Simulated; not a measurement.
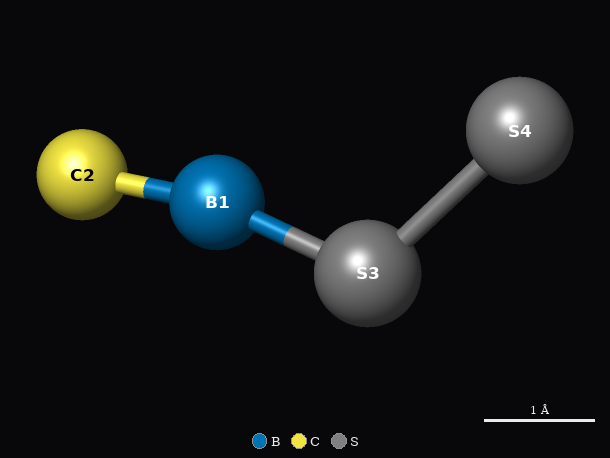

Atoms carry their numbers in the input. State: charge −1, singlet. The computed structure is the end point of a PBE0-D4/def2-TZVPD optimisation. No frequency run is at hand to confirm it as a minimum.

> Describe the coordination of atom 3.

S3 has 2 neighbours (B1 at 1.70, S4 at 2.00 Å); the arrangement is bent.

The PBE0-D4/def2-TZVPD run behind this (4 atoms in its input) took 22 s of wall time on 2 threads of Arm Neoverse V2. The host was shared with other jobs. The program was a development build.
